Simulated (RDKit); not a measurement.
# SiH3SIO (SMILES O[SiH](S)I): levels of theory compared

Aim: a comparison of 3 runs (MMFF94, UFF, extended Hückel) of SiH3SIO. The job is set up through a Python script.

The calculation is run with RDKit 2026.09.1.

**1. The system as given**

SiH3SIO has 7 atoms, charge 0, and is taken as a singlet. SMILES: `O[SiH](S)I`. Geometry: relaxed at GFN2-xTB. This is one conformer, not always the lowest.

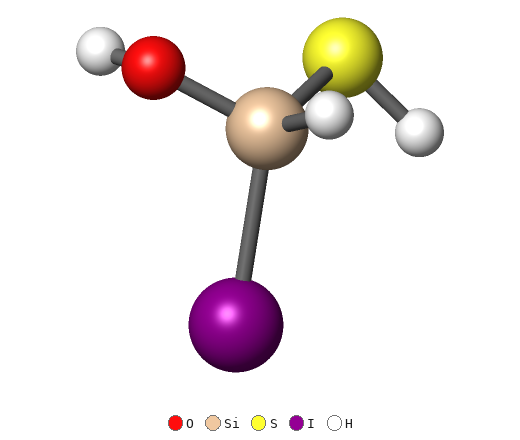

The structure, seen from a chosen angle (oxygen red, silicon light orange, sulfur yellow, iodine purple, hydrogen white).

**2. The energy at MMFF94 (run 1)**

Contents of mol.xyz:

```xyz
7

O      0.296870     1.641870    -0.185740
Si     0.205480     0.129790     0.341380
S      0.337850    -1.206480    -1.332150
I     -1.936490    -0.235850     1.517230
H     -0.182330     1.986290    -0.935280
H      1.290340    -0.008010     1.278680
H     -0.011710    -2.307610    -0.684110
```

Contents of job.py:

```python
import json
import numpy as np
from rdkit import Chem
from rdkit.Chem import AllChem
from rdkit.Chem import rdDetermineBonds

mol = Chem.MolFromXYZFile("mol.xyz")
rdDetermineBonds.DetermineBonds(mol, charge=0)
print("perceived SMILES:", Chem.MolToSmiles(Chem.RemoveHs(mol)))
symbols = [a.GetSymbol() for a in mol.GetAtoms()]
start = mol.GetConformer().GetPositions().copy()

props = AllChem.MMFFGetMoleculeProperties(mol, mmffVariant="MMFF94")
ff = AllChem.MMFFGetMoleculeForceField(mol, props)
e = ff.CalcEnergy()
g = np.array(ff.CalcGrad()).reshape(-1, 3)
print(f"MMFF94 energy {e:.5f} kcal/mol, gradient norm {np.linalg.norm(g):.4f} kcal/mol/angstrom")
print("atom  type  charge   gradient")
for i, a in enumerate(symbols):
    print(f"{a:<2}{i + 1:<3} {props.GetMMFFAtomType(i):4d} {props.GetMMFFPartialCharge(i):8.4f}  " + " ".join(f"{c:9.4f}" for c in g[i]))
names = ["Bond", "Angle", "StretchBend", "Oop", "Torsion", "VdW", "Ele"]
terms = []
for name in names:
    for other in names:
        getattr(props, f"SetMMFF{other}Term")(other == name)
    terms.append(AllChem.MMFFGetMoleculeForceField(mol, props).CalcEnergy())
    print(f"{name:<12} {terms[-1]:11.5f} kcal/mol")
json.dump(dict(symbols=symbols, start=start.tolist(), energy=e, gradient=g.tolist(), charges_other=[props.GetMMFFPartialCharge(i) for i in range(len(symbols))], atom_types=[str(props.GetMMFFAtomType(i)) for i in range(len(symbols))], energy_term_names=names, energy_terms=terms), open("results.json", "w"))
```

On the command line:

```bash
python job.py
```

What it wrote:

```text
perceived SMILES: O[Si@H](S)I
MMFF94 energy -35.14000 kcal/mol, gradient norm 58.6904 kcal/mol/angstrom
atom  type  charge   gradient
O 1      6  -0.6974   -13.6043  -33.8580   -4.6367
Si2     19   1.1294    17.5095   28.2516   -1.1463
S 3     15  -0.5100    -1.9930  -12.6375   -0.1375
I 4     14  -0.3020    -6.1275   -1.5479    5.1802
H 5     21   0.4000    12.9843    3.8830   14.7849
H 6      5  -0.2000   -10.8119    8.7258   -8.6656
H 7     71   0.1800     2.0429    7.1831   -5.3790
Bond             1.84562 kcal/mol
Angle            1.06785 kcal/mol
StretchBend     -0.27712 kcal/mol
Oop              0.00000 kcal/mol
Torsion          0.13739 kcal/mol
VdW             -0.07646 kcal/mol
Ele            -37.83729 kcal/mol
```

Run time: 0.22 s. Hardware: 1 thread of Arm Neoverse V1, shared host.

**3. The energy at UFF (run 2)**

Contents of mol.sdf:

```

     RDKit          3D

  7  6  0  0  0  0  0  0  0  0999 V2000
    0.2969    1.6419   -0.1857 O   0  0  0  0  0  0  0  0  0  0  0  0
    0.2055    0.1298    0.3414 Si  0  0  2  0  0  4  0  0  0  0  0  0
    0.3378   -1.2065   -1.3322 S   0  0  0  0  0  0  0  0  0  0  0  0
   -1.9365   -0.2358    1.5172 I   0  0  0  0  0  0  0  0  0  0  0  0
   -0.1823    1.9863   -0.9353 H   0  0  0  0  0  0  0  0  0  0  0  0
    1.2903   -0.0080    1.2787 H   0  0  0  0  0  0  0  0  0  0  0  0
   -0.0117   -2.3076   -0.6841 H   0  0  0  0  0  0  0  0  0  0  0  0
  2  1  1  0
  3  2  1  0
  4  2  1  0
  5  1  1  0
  2  6  1  1
  7  3  1  0
M  END
$$$$
```

Contents of job.py:

```python
import json
import numpy as np
from rdkit import Chem
from rdkit.Chem import AllChem

molecule = Chem.MolFromMolFile("mol.sdf", removeHs=False)
symbols = [a.GetSymbol() for a in molecule.GetAtoms()]
start = molecule.GetConformer().GetPositions().copy()

ff = AllChem.UFFGetMoleculeForceField(molecule)
e = ff.CalcEnergy()
g = np.array(ff.CalcGrad()).reshape(-1, 3)
print(f"UFF energy {e:.5f} kcal/mol, gradient norm {np.linalg.norm(g):.4f} kcal/mol/angstrom")
json.dump(dict(symbols=symbols, start=start.tolist(), energy=e, gradient=g.tolist()), open("results.json", "w"))
```

On the command line:

```bash
python job.py
```

What it wrote:

```text
UFF energy 14.40898 kcal/mol, gradient norm 160.5726 kcal/mol/angstrom
```

It took 0.22 s on 1 thread of Arm Neoverse V1, shared host.

**4. The charge distribution at extended Hückel (run 3)**

mol.xyz is that of step 2.

Contents of ff.py:

```python
import json
import numpy as np
from rdkit import Chem
from rdkit.Chem import AllChem
from rdkit.Chem import rdDetermineBonds
from rdkit.Chem import rdEHTTools

m = Chem.MolFromXYZFile("mol.xyz")
symbols = [a.GetSymbol() for a in m.GetAtoms()]
start = m.GetConformer().GetPositions().copy()

ok, res = rdEHTTools.RunMol(m, keepOverlapAndHamiltonianMatrices=True)
if not ok:
    raise RuntimeError("the extended Hueckel run failed")
eps = np.array(res.GetOrbitalEnergies())
nel = res.numElectrons
homo = (nel + 1) // 2 - 1
print(f"{res.numOrbitals} orbitals, {nel} valence electrons, sum of one-electron energies {res.totalEnergy:.4f} eV")
for i in range(max(0, homo - 8), min(len(eps), homo + 4)):
    print(f"{i + 1:4d} {eps[i]:10.4f} eV", "(HOMO)" if i == homo else "(LUMO)" if i == homo + 1 else "")
q = np.array(res.GetAtomicCharges())
print("Mulliken charges:", " ".join(f"{a}{i + 1}={c:+.3f}" for i, (a, c) in enumerate(zip(symbols, q))))
op = res.GetReducedOverlapPopulationMatrix()
pairs = [(k, i, op[i * (i + 1) // 2 + k]) for i in range(len(symbols)) for k in range(i) if abs(op[i * (i + 1) // 2 + k]) > 0.1]
print("reduced overlap populations above 0.1")
for k, i, p in pairs:
    print(f"  {symbols[k]}{k + 1}-{symbols[i]}{i + 1} {p:7.3f}")
json.dump(dict(symbols=symbols, start=start.tolist(), energy=res.totalEnergy * 23.060548, homo=eps[homo], lumo=eps[homo + 1] if homo + 1 < len(eps) else None, orbital_energies=eps.round(4).tolist(), charges_mulliken=q.tolist(), bond_orders=[[k + 1, i + 1, round(p, 4)] for k, i, p in pairs], nel=nel), open("results.json", "w"))
```

On the command line:

```bash
python ff.py
```

What it wrote:

```text
!!! Warning !!! Distance between atoms 5 and 1 (0.953975 A) is suspicious.
19 orbitals, 26 valence electrons, sum of one-electron energies -430.9908 eV
   5   -15.8969 eV
   6   -15.1622 eV
   7   -14.9805 eV
   8   -14.0780 eV
   9   -13.6078 eV
  10   -12.7782 eV
  11   -12.6736 eV
  12   -11.6878 eV
  13   -10.9713 eV (HOMO)
  14     0.9757 eV (LUMO)
  15     2.9542 eV
  16     4.1363 eV
Mulliken charges: O1=-1.006 Si2=+1.371 S3=-0.222 I4=-0.298 H5=+0.420 H6=-0.244 H7=-0.021
reduced overlap populations above 0.1
  O1-Si2   0.503
  Si2-S3   0.736
  Si2-I4   0.678
  O1-H5   0.620
  Si2-H6   0.731
  S3-H7   0.730
```

Wall time 0.22 s (1 thread of Arm Neoverse V1, shared host).

Atomic charges (e):

```csv
atom,Mulliken
O1,-1.006
Si2,+1.371
S3,-0.222
I4,-0.298
H5,+0.420
H6,-0.244
H7,-0.021
```

**5. Overview of the runs**

```csv
run,level,task,energy (Eh),largest force (eV/Å),wall time
1,MMFF94,energy,-0.055999,1.595,0.22 s
2,UFF,energy,0.022962,4.982,0.22 s
3,extended Hückel,properties,-15.838619,–,0.22 s
```

**6. Results**

```
                      quantity         value
run 3: sum of orbital energies  -15.83862 Eh
            run 3: HOMO energy     -10.97 eV
            run 3: LUMO energy       0.98 eV
          run 3: HOMO–LUMO gap      11.95 eV
```

In words: Force-field and semi-empirical energies have zeros of their own, so their totals don't compare. All runs together took 0.66 s, the longest 0.22 s.
